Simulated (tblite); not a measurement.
# Run report: C4H12O2Si2, geometry relaxation

System: C4H12O2Si2.
Method: GFN2-xTB geometry optimisation, gas phase (tblite 0.8.0).

It belongs to a series of runs on one base structure; here: H on Si replaced by C2H5.

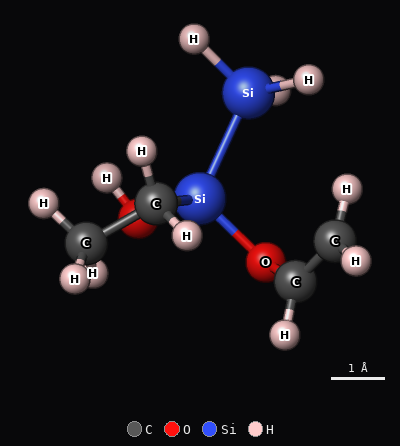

Fig. 1: The structure as given in the input (ball-and-stick view, seen at a tilt).

Input
```
{"job": {"kind": "relax", "xc": "GFN2-xTB", "basis": "xTB"}, "charge": 0, "multiplicity": 1}
C     -2.524800    -1.078200     0.375300
C     -1.680600    -0.807000     1.318100
O     -0.992200     0.398300     1.442800
Si     0.225300     0.770300     0.252200
O      1.531700     1.616500     1.018300
Si    -0.692900     2.033300    -1.355600
C      0.866800    -0.846000    -0.389400
C      2.225900    -1.081500     0.301300
H     -3.017900    -2.057000     0.358100
H     -2.734100    -0.311800    -0.359500
H     -1.501300    -1.612400     2.063100
H      2.108700     1.910300     0.288900
H      0.284600     2.179300    -2.438400
H     -1.054000     3.347800    -0.807300
H     -1.934900     1.437800    -1.869800
H      0.214800    -1.699700    -0.089600
H      1.070700    -0.822100    -1.472000
H      2.218200    -0.443100     1.212900
H      2.359900    -2.162400     0.552800
H      3.021100    -0.761700    -0.405100
```

The first line tells a small driver script what to run in tblite; the rest is the geometry in Å.

Command:
```bash
OMP_NUM_THREADS=1 python <driver script> task.json out
```

Log
```
step      E/eV     max force
  0    -715.16689    2.789
  1    -715.44648    2.147
  2    -715.61267    1.014
  3    -715.67941    1.025
  4    -715.79558    0.706
  5    -715.83087    0.656
  6    -715.87644    0.398
  7    -715.90166    0.368
  8    -715.93113    0.368
  9    -715.95795    0.371
 10    -715.99168    0.489
 11    -716.02328    0.496
 12    -716.04873    0.348
 13    -716.06585    0.272
 14    -716.07746    0.204
 15    -716.08565    0.227
 16    -716.09201    0.178
 17    -716.09771    0.205
 18    -716.10372    0.191
 19    -716.10967    0.176
 20    -716.11532    0.162
 21    -716.12020    0.149
 22    -716.12465    0.156
 23    -716.12893    0.143
 24    -716.13381    0.155
 25    -716.13938    0.199
 26    -716.14665    0.265
 27    -716.15538    0.309
 28    -716.16496    0.278
 29    -716.17392    0.196
 30    -716.18140    0.174
 31    -716.18747    0.167
 32    -716.19375    0.258
 33    -716.19864    0.283
 34    -716.20520    0.194
 35    -716.21073    0.140
 36    -716.21490    0.143
 37    -716.21909    0.153
 38    -716.22470    0.178
 39    -716.23087    0.225
 40    -716.23676    0.184
 41    -716.24107    0.182
 42    -716.24303    0.304
 43    -716.24880    0.145
 44    -716.25332    0.160
 45    -716.25693    0.103
 46    -716.25916    0.104
 47    -716.26093    0.087
 48    -716.26275    0.072
 49    -716.26489    0.074
 50    -716.26686    0.091
 51    -716.26850    0.088
 52    -716.26997    0.101
 53    -716.27190    0.089
 54    -716.27429    0.095
 55    -716.27595    0.073
 56    -716.27693    0.059
 57    -716.27757    0.057
 58    -716.27825    0.059
 59    -716.27898    0.052
 60    -716.27950    0.044
 61    -716.27982    0.033
 62    -716.28003    0.033
 63    -716.28026    0.027
 64    -716.28047    0.028
 65    -716.28064    0.031
 66    -716.28081    0.029
 67    -716.28105    0.033
 68    -716.28138    0.048
 69    -716.28178    0.055
 70    -716.28209    0.040
 71    -716.28231    0.031
 72    -716.28251    0.035
 73    -716.28276    0.039
 74    -716.28312    0.049
 75    -716.28363    0.046
 76    -716.28428    0.048
 77    -716.28497    0.063
 78    -716.28553    0.058
 79    -716.28589    0.085
 80    -716.28603    0.128
 81    -716.28650    0.047
 82    -716.28692    0.052
 83    -716.28748    0.062
 84    -716.28774    0.031
 85    -716.28791    0.042
 86    -716.28809    0.055
 87    -716.28839    0.044
 88    -716.28857    0.033
 89    -716.28869    0.025
 90    -716.28877    0.021
 91    -716.28886    0.028
 92    -716.28900    0.030
 93    -716.28915    0.035
 94    -716.28929    0.044
 95    -716.28944    0.042
 96    -716.28958    0.039
 97    -716.28972    0.084
 98    -716.28987    0.039
 99    -716.28997    0.031
100    -716.29004    0.029
101    -716.29023    0.063
102    -716.29048    0.075
103    -716.29086    0.051
104    -716.29018    0.374
105    -716.29148    0.063
106    -716.29189    0.051
107    -716.28954    0.663
108    -716.29273    0.096
109    -716.29317    0.113
110    -716.24070    1.982
111    -716.29396    0.077
112    -716.29451    0.065
113    -716.26522    1.672
114    -716.29572    0.058
115    -716.29678    0.060
116    -716.25171    1.969
117    -716.29801    0.065
118    -716.29918    0.069
119    -716.21982    2.157
120    -716.29897    0.123
121    -716.30052    0.139
122    -716.21051    2.563
123    -716.30237    0.087
124    -716.30394    0.108
125    -716.22053    2.568
126    -716.30596    0.144
127    -716.30739    0.211
128    -716.30698    0.743
129    -716.30820    0.385
130    -716.30788    0.467
131    -716.30852    0.332
132    -716.30890    0.281
133    -716.31072    0.139
134    -716.31442    0.101
135    -716.25717    2.143
136    -716.31748    0.106
137    -716.32019    0.112
138    -716.22021    2.671
139    -716.32340    0.131
140    -716.32602    0.172
141    -716.23041    2.665
142    -716.32963    0.201
143    -716.33234    0.249
144    -716.30661    1.818
145    -716.33754    0.295
146    -716.34049    0.356
147    -716.34092    1.101
148    -716.34765    0.441
149    -716.35043    0.410
150    -716.36171    0.532
151    -716.36616    0.099
152    -716.36823    0.123
153    -716.36908    0.068
154    -716.36986    0.055
155    -716.37045    0.043
156    -716.37094    0.054
157    -716.37149    0.060
158    -716.37213    0.093
159    -716.37289    0.074
160    -716.37375    0.073
161    -716.37520    0.105
162    -716.37612    0.115
163    -716.37755    0.095
164    -716.37854    0.089
165    -716.37947    0.055
166    -716.38008    0.115
167    -716.38046    0.060
168    -716.38106    0.067
169    -716.38179    0.094
170    -716.38239    0.081
171    -716.38276    0.051
172    -716.38311    0.031
173    -716.38337    0.036
174    -716.38368    0.030
175    -716.38397    0.030
176    -716.38419    0.025
177    -716.38433    0.032
178    -716.38441    0.025
179    -716.38448    0.017
180    -716.38456    0.018
181    -716.38464    0.018
182    -716.38470    0.018
183    -716.38475    0.019
184    -716.38481    0.021
185    -716.38488    0.021
186    -716.38495    0.017
187    -716.38500    0.015
188    -716.38506    0.020
189    -716.38513    0.026
190    -716.38523    0.025
191    -716.38532    0.022
192    -716.38539    0.017
193    -716.38543    0.013
194    -716.38546    0.016
195    -716.38550    0.014
196    -716.38555    0.015
197    -716.38558    0.012
198    -716.38561    0.013
199    -716.38565    0.014
200    -716.38570    0.015
201    -716.38576    0.016
202    -716.38584    0.017
203    -716.38593    0.021
204    -716.38605    0.022
205    -716.38617    0.021
206    -716.38629    0.020
207    -716.38638    0.018
208    -716.38646    0.016
209    -716.38651    0.014
210    -716.38657    0.020
211    -716.38663    0.022
212    -716.38670    0.021
213    -716.38677    0.021
214    -716.38684    0.017
215    -716.38690    0.022
216    -716.38697    0.024
217    -716.38706    0.017
218    -716.38715    0.019
219    -716.38723    0.021
220    -716.38731    0.020
221    -716.38740    0.024
222    -716.38751    0.020
223    -716.38763    0.022
224    -716.38775    0.028
225    -716.38785    0.029
226    -716.38797    0.028
227    -716.38812    0.031
228    -716.38832    0.033
229    -716.38859    0.037
230    -716.38884    0.036
231    -716.38919    0.036
232    -716.38951    0.034
233    -716.38977    0.049
234    -716.39004    0.036
235    -716.39036    0.035
236    -716.39079    0.047
237    -716.39127    0.058
238    -716.39167    0.068
239    -716.39201    0.069
240    -716.39251    0.057
241    -716.39305    0.075
242    -716.39399    0.063
243    -716.39440    0.075
244    -716.39498    0.052
245    -716.39580    0.061
246    -716.39621    0.057
247    -716.39668    0.080
248    -716.39706    0.051
249    -716.39736    0.039
250    -716.39751    0.034
251    -716.39772    0.032
252    -716.39789    0.035
253    -716.39813    0.035
254    -716.39838    0.037
255    -716.39862    0.043
256    -716.39882    0.056
257    -716.39911    0.042
258    -716.39956    0.048
259    -716.39994    0.050
260    -716.40037    0.056
261    -716.40076    0.061
262    -716.40129    0.085
263    -716.40177    0.054
264    -716.40234    0.048
265    -716.40267    0.038
266    -716.40296    0.038
267    -716.40313    0.043
268    -716.40334    0.044
269    -716.40350    0.031
270    -716.40364    0.021
271    -716.40377    0.031
272    -716.40388    0.019
273    -716.40400    0.016
274    -716.40407    0.017
275    -716.40411    0.014
276    -716.40413    0.011
277    -716.40416    0.011
278    -716.40418    0.010
```

Trajectory as extended XYZ (Å, eV, eV/Å), 5 of the 279 frames kept, from step=0 to step=278
```
20
Properties=species:S:1:pos:R:3:forces:R:3 step=0 energy=-715.16689
C    -2.5248   -1.0782    0.3753   -1.2450  -0.3500  -1.2510
C    -1.6806   -0.8070    1.3181    1.4950   0.4370   1.7240
O    -0.9922    0.3983    1.4428    0.9190  -1.0290  -1.0500
Si    0.2253    0.7703    0.2522   -0.6450   1.0590   2.4980
O     1.5317    1.6165    1.0183   -1.2690  -0.6200  -1.6280
Si   -0.6929    2.0333   -1.3556   -0.4960   0.5480  -0.2020
C     0.8668   -0.8460   -0.3894    0.8220  -1.3970   0.0130
C     2.2259   -1.0815    0.3013    0.2460  -0.2700   0.0760
H    -3.0179   -2.0570    0.3581    0.1410   0.7680  -0.1820
H    -2.7341   -0.3118   -0.3595   -0.2080  -0.4320  -0.1020
H    -1.5013   -1.6124    2.0631    0.3300   1.0020  -0.1000
H     2.1087    1.9103    0.2889   -0.2710  -0.0860   0.9570
H     0.2846    2.1793   -2.4384   -0.1060   0.1290  -0.1610
H    -1.0540    3.3478   -0.8073    0.0270   0.0190  -0.2400
H    -1.9349    1.4378   -1.8698    0.1180   0.1000  -0.1430
H     0.2148   -1.6997   -0.0896    0.2430   0.6910  -0.7130
H     1.0707   -0.8221   -1.4720   -0.6000  -0.3500   0.3480
H     2.2182   -0.4431    1.2129    0.6630  -0.9960  -0.5270
H     2.3599   -2.1624    0.5528    0.0970   1.0130  -0.1230
H     3.0211   -0.7617   -0.4051   -0.2600  -0.2340   0.8060
20
Properties=species:S:1:pos:R:3:forces:R:3 step=70 energy=-716.28209
C    -2.5666   -1.0394    0.5126    0.0130  -0.0040  -0.0070
C    -1.8719   -0.5421    1.5211    0.0060   0.0010  -0.0140
O    -0.7520    0.1846    1.4426    0.0040   0.0130  -0.0100
Si    0.2074    0.6585    0.2052    0.0040   0.0020  -0.0030
O     1.2117    1.5668    1.1155    0.0100  -0.0250  -0.0040
Si   -0.8001    1.9646   -1.4056   -0.0020   0.0020   0.0400
C     1.1071   -0.8694   -0.5422   -0.0150   0.0040  -0.0090
C     2.4175   -1.2108    0.1631   -0.0020   0.0050   0.0030
H    -3.4599   -1.6072    0.6898    0.0000  -0.0060   0.0030
H    -2.2653   -0.8920   -0.5092   -0.0020   0.0020  -0.0070
H    -2.1752   -0.6967    2.5509   -0.0120   0.0110   0.0050
H     2.0143    1.9250    0.7533    0.0110  -0.0130  -0.0020
H     0.1364    2.2559   -2.5026   -0.0150  -0.0060  -0.0080
H    -1.2222    3.2746   -0.9011   -0.0220   0.0170  -0.0040
H    -1.9859    1.3639   -2.0264    0.0020  -0.0060  -0.0090
H     0.4454   -1.7364   -0.4906    0.0100  -0.0020   0.0110
H     1.3105   -0.7087   -1.6033    0.0130   0.0020   0.0040
H     2.2451   -1.3827    1.2230    0.0120   0.0060  -0.0080
H     2.8708   -2.1061   -0.2615   -0.0260   0.0110   0.0050
H     3.1277   -0.3920    0.0622    0.0120  -0.0150   0.0140
20
Properties=species:S:1:pos:R:3:forces:R:3 step=139 energy=-716.32340
C    -2.4832   -1.0864    0.5115    0.0580  -0.0020   0.0240
C    -1.8688   -0.4235    1.4765    0.0160  -0.0210  -0.0150
O    -0.7098    0.2426    1.3803    0.0280   0.0060   0.0100
Si    0.2349    0.6985    0.1099    0.0070  -0.0030  -0.0060
O     1.3045    1.7099    0.8046    0.0780   0.0100  -0.0500
Si   -0.9225    2.0085   -1.3862    0.0040   0.0160   0.0030
C     1.1537   -0.8422   -0.5814   -0.0060  -0.0140  -0.0100
C     2.4068   -1.2341    0.2034   -0.0120   0.0070  -0.0080
H    -3.4105   -1.5941    0.6989    0.0140   0.0160  -0.0100
H    -2.0695   -1.1471   -0.4787   -0.0290   0.0110  -0.0400
H    -2.2801   -0.3726    2.4779    0.0090   0.0120   0.0380
H     2.1808    1.4254    1.0560   -0.1080  -0.0160   0.0730
H    -0.0931    2.5073   -2.4898    0.0230  -0.0290   0.0080
H    -1.4949    3.1980   -0.7494   -0.0370  -0.0020  -0.0110
H    -2.0407    1.2985   -2.0247    0.0030   0.0070   0.0150
H     0.4747   -1.6956   -0.5878   -0.0150  -0.0160   0.0080
H     1.4319   -0.6707   -1.6225    0.0310  -0.0140  -0.0050
H     2.1823   -1.3623    1.2609   -0.0320  -0.0070  -0.0100
H     2.8143   -2.1722   -0.1711   -0.0050  -0.0020   0.0030
H     3.1842   -0.4774    0.1088   -0.0260   0.0410  -0.0190
20
Properties=species:S:1:pos:R:3:forces:R:3 step=208 energy=-716.38646
C    -2.4271   -1.0280    0.5835    0.0070   0.0050   0.0080
C    -1.7108   -0.4687    1.5426    0.0030  -0.0100  -0.0010
O    -0.6069    0.2768    1.3899   -0.0100   0.0100  -0.0070
Si    0.2570    0.7267    0.0547   -0.0010  -0.0030  -0.0050
O     1.3463    1.7542    0.6915    0.0030   0.0060   0.0010
Si   -0.8910    2.0023   -1.4749    0.0000   0.0040   0.0050
C     1.1129   -0.8490   -0.6391    0.0050   0.0060   0.0040
C     2.3357   -1.2711    0.1737   -0.0020  -0.0020   0.0020
H    -3.3017   -1.6041    0.8197    0.0080   0.0000  -0.0050
H    -2.1645   -0.9216   -0.4537   -0.0080   0.0030  -0.0050
H    -1.9764   -0.5761    2.5885   -0.0030   0.0010   0.0130
H     1.7988    1.5492    1.5075   -0.0030  -0.0030  -0.0100
H    -0.0196    2.5172   -2.5352    0.0000  -0.0020   0.0000
H    -1.5743    3.1641   -0.8966   -0.0020  -0.0090   0.0080
H    -1.9415    1.2284   -2.1545   -0.0030   0.0040  -0.0080
H     0.4042   -1.6793   -0.6606    0.0040   0.0100  -0.0060
H     1.4238   -0.6819   -1.6717   -0.0050  -0.0090   0.0020
H     2.0638   -1.4616    1.2106   -0.0060  -0.0060  -0.0020
H     2.7760   -2.1798   -0.2339    0.0100   0.0010   0.0050
H     3.0902   -0.4872    0.1548    0.0030  -0.0080   0.0020
20
Properties=species:S:1:pos:R:3:forces:R:3 step=278 energy=-716.40418
C    -2.2073   -0.9770    0.7206    0.0040  -0.0010   0.0000
C    -1.4309   -0.3870    1.6120   -0.0030   0.0020   0.0020
O    -0.3786    0.4048    1.3591   -0.0040  -0.0010  -0.0010
Si    0.3547    0.8402   -0.0564    0.0010   0.0000   0.0020
O     1.4378    1.9450    0.4489    0.0020   0.0010   0.0030
Si   -1.0275    1.9499   -1.5181   -0.0030   0.0000  -0.0040
C     1.2311   -0.7168   -0.7606   -0.0020   0.0010   0.0000
C     1.9720   -1.5313    0.2981   -0.0010  -0.0020   0.0060
H    -3.0314   -1.5899    1.0330    0.0020   0.0030  -0.0010
H    -2.0466   -0.8595   -0.3365    0.0020   0.0000   0.0010
H    -1.5966   -0.5012    2.6781    0.0020   0.0000   0.0000
H     1.9332    1.8160    1.2552   -0.0020   0.0000  -0.0010
H    -0.4175    3.1373   -2.1183   -0.0010   0.0010   0.0040
H    -2.2825    2.3874   -0.8921    0.0030  -0.0010  -0.0030
H    -1.4323    1.0840   -2.6366   -0.0020   0.0010   0.0010
H     0.5031   -1.3657   -1.2509    0.0020   0.0010   0.0000
H     1.9388   -0.4147   -1.5344   -0.0020  -0.0040   0.0000
H     1.2863   -1.8583    1.0778    0.0060   0.0000  -0.0080
H     2.4310   -2.4146   -0.1438    0.0020  -0.0020   0.0040
H     2.7580   -0.9378    0.7617   -0.0070   0.0000  -0.0050
```

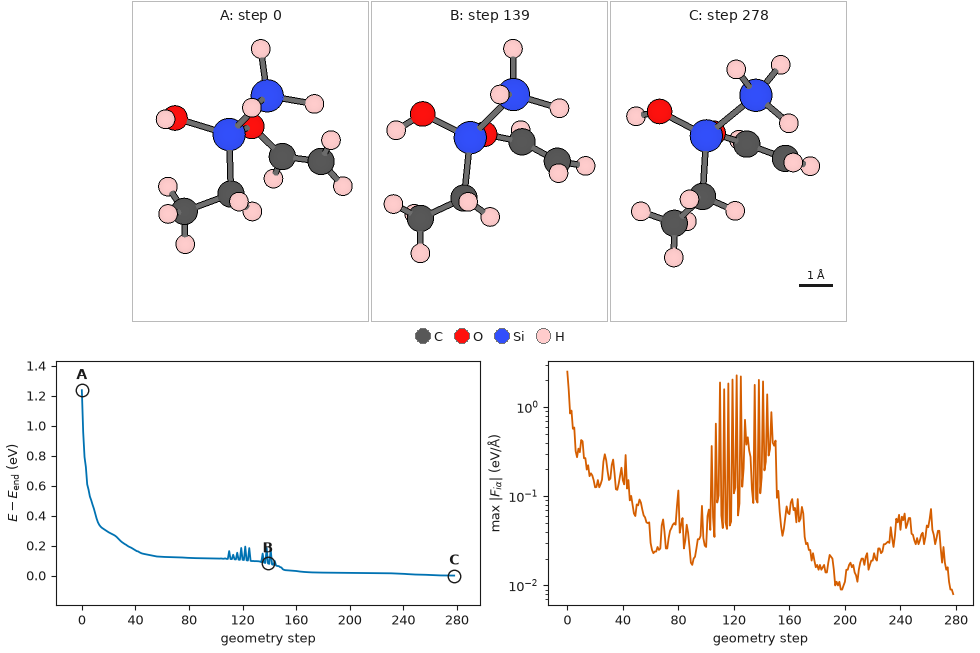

Fig. 2: Frames of the relaxation (ball-and-stick view, seen at a tilt) above the curves, on which the letters mark them (steps are counted from 0).

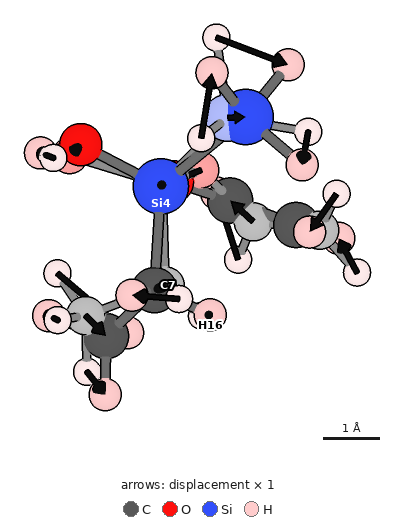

Fig. 3: Start (faint) and end (solid) with the displacements as black arrows, at true length (ball-and-stick view, seen at a tilt). The two geometries are laid on each other by the best rigid fit. After 278 geometry steps the energy has fallen by 1.237 eV. The largest force component goes from 2.5 to 0.008 eV/Å. H18 moves most after the best rigid fit: 1.75 Å. Largest moves by element: H 1.75 Å, O 0.62 Å, C 0.57 Å, Si 0.34 Å. Distances before and after: Si4–O5 1.735 → 1.628 Å, O3–Si4 1.743 → 1.653 Å, Si4–C7 1.854 → 1.920 Å, Si4–Si6 2.241 → 2.297 Å. Among the angles that change: Si4–O5–H12 105.2° → 121.0°, C2–O3–Si4 117.9° → 131.7°, O3–C2–H11 119.1° → 111.6°. (Atoms are counted from 1 in the order of the input.)

Key numbers

| quantity | value |
| --- | --- |
| outcome | converged |
| total energy | −716.4042 eV |
| hardware | 1 CPU thread, shared host |
| wall time | 4.3 s |
| peak memory | 0.18 GiB |

Hardware used: one thread of Arm Neoverse N1. The machine was shared with other jobs.
